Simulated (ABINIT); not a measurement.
# BH₃: zone-centre modes as displacements

BH₃ (space group Pm3̄m, No. 221). Drawn are two of the zone-centre modes. The arrows give direction and relative size of each atom's displacement. Modes computed with LDA in ABINIT (a plane-wave cutoff of 925 eV and 12 × 12 × 12 k-points), at the computed lattice constants.

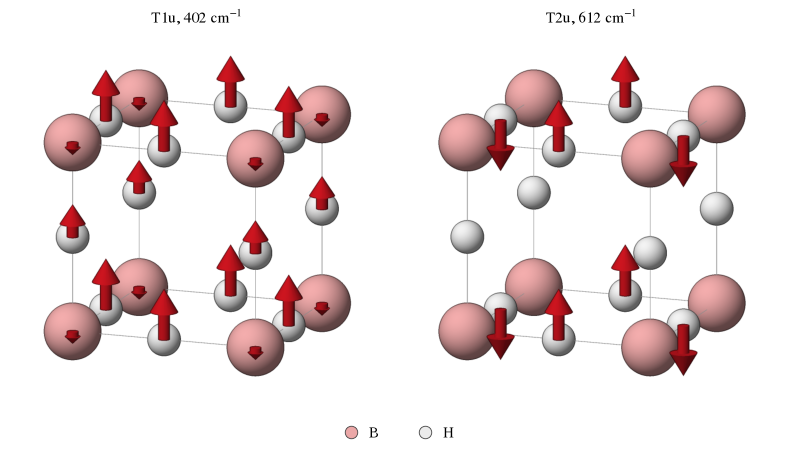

The T1u mode at 402 cm⁻¹ is threefold, so the motion can also point elsewhere; in it H has 79 % of the kinetic energy. The T2u mode at 612 cm⁻¹ is threefold, so the motion can also point elsewhere; in it only H atoms move.

This is a hypothetical crystal: its structure was drawn up for calculations, not measured.

Wall times in the study that this comes from, which may hold more runs than are used here (ABINIT, LDA, BH3, 4 atoms, k-mesh 12×12×12, cutoff 34 Ha), on shared hosts:

| run | hardware | wall time |
| --- | --- | --- |
| single point | 4 MPI ranks of Arm Neoverse V1 | 8.3 s |
| zone-centre linear response | 4 MPI ranks of Arm Neoverse V1 | 45 s |
| zone-centre analysis | 1 thread of Arm Neoverse V1 | 0.5 s |

Each time is that of one step. Some steps read the files of earlier runs, which need not all be listed here.
